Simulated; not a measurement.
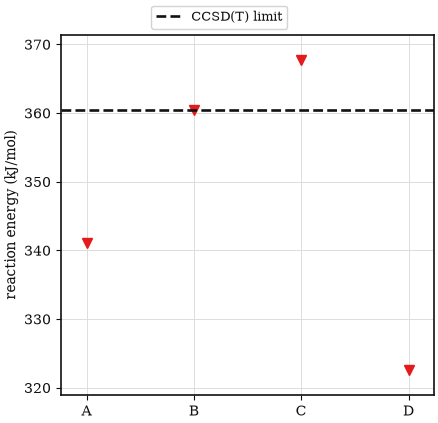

Electronic reaction energy of CH₅FSi (FC[SiH3]) → CH₂F ([CH2]F) [doublet] + SiH₃ ([SiH3]) [doublet] (SMILES in brackets) at several levels (functionals in def2-TZVPP unless a basis is named), isolated molecules at PBE0-D4 triple-zeta geometries, minima by their frequencies, no zero-point or thermal terms. The line is frozen-core CCSD(T) at the basis limit (MP2 extrapolated from triple and quadruple zeta, plus CCSD(T) less MP2 in a smaller set). No dispersion term is added to BLYP. The distance of SCS-MP2/def2-QZVPP to the limit includes basis error. The limit lies 12.4 kJ/mol from CCSD(T)/def2-TZVPP, so the line itself is uncertain by a part of that.

The letters stand for BLYP, PBE0-D4, SCS-MP2/def2-QZVPP and ωB97X-V. Which is which?

A: PBE0-D4 (341.0 kJ/mol); B: ωB97X-V (360.4 kJ/mol); C: SCS-MP2/def2-QZVPP (367.8 kJ/mol); D: BLYP (322.5 kJ/mol).
